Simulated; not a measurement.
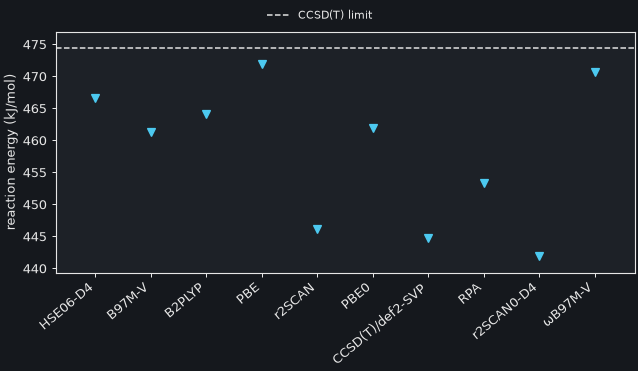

Electronic reaction energy of CH₃ClFIn ([CH3][In]([F])[Cl]) → CH₂ ([CH2]) [triplet] + InHClF ([F][InH][Cl]) (SMILES in brackets) at several levels (functionals in def2-TZVPP unless a basis is named), isolated molecules at PBE0-D4 triple-zeta geometries, minima by their frequencies, no zero-point or thermal terms. The line is frozen-core CCSD(T) at the basis limit (MP2 extrapolated from triple and quadruple zeta, plus CCSD(T) less MP2 in a smaller set). B2PLYP and RPA hold a correlation term that converges slowly with the basis, so part of the distance to the limit is basis error. No dispersion term is added to B2PLYP, PBE, r2SCAN and PBE0. The distance of CCSD(T)/def2-SVP to the limit includes basis error. Core potentials past Kr. The limit lies 12.7 kJ/mol from CCSD(T)/def2-TZVPP, so the line itself is uncertain by a part of that.

Which level comes closest to the line (CCSD(T) limit), and which misses most?

Closest PBE (471.9 kJ/mol), against 474.4 kJ/mol; farthest r2SCAN0-D4 (442.0 kJ/mol).

What range do the values span, the line included?

From 442.0 kJ/mol (r2SCAN0-D4) to 474.4 kJ/mol (CCSD(T) limit).

Known limits of this run: outer-core shells are correlated without core-valence functions, which makes the correlated values less sure; spin-orbit coupling is left out, and with In it can shift these values; other spin states of the triplet species weren't compared here.
